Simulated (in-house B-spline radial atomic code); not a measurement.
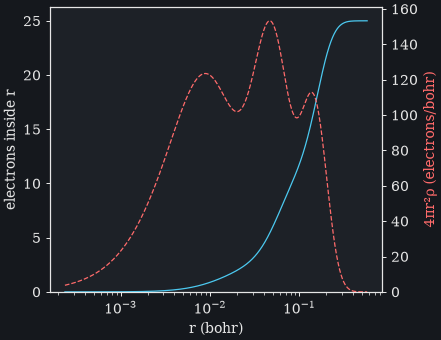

The Po⁵⁹⁺ ion; electrons: [Ar] 3d7 (high spin). Level of theory: scalar-relativistic (spin-free one-electron X2C) HSE06, spin-polarised, spherical density, exact exchange averaged over the configuration, Fermi nucleus, basis-set limit. Computed with an in-house B-spline radial code. Radial functions and radii carry no picture-change correction.

```
Z = 84
electrons = 25.0
configuration = [Ar] 3d7
hamiltonian = x2c
method = hse06
spin_polarised = True
nucleus = fermi
rms_radius = 5.5628
mass_number = 209
atomic_mass = 208.982430361
speed_of_light = 137.035999084
exact_exchange = averaged over the configuration
```

Launched within a batch that task.json describes:
```bash
python run_scf.py task.json out
```

The plot shows the number of electrons inside radius r (solid) and the radial density 4πr²ρ (dashed).

What does the plot show?

Answer. The count levels off at 25 electrons. Half of them lie within 0.107 bohr, 90 % within 0.212 bohr and 99 % within 0.304 bohr. The radial density has minima at 0.020 and 0.093 bohr, where the count stands at 2.0 and 11.2; these part the shells that the density resolves.

Timing: the run behind this took 0.51 s of wall time on one thread (processor not recorded).
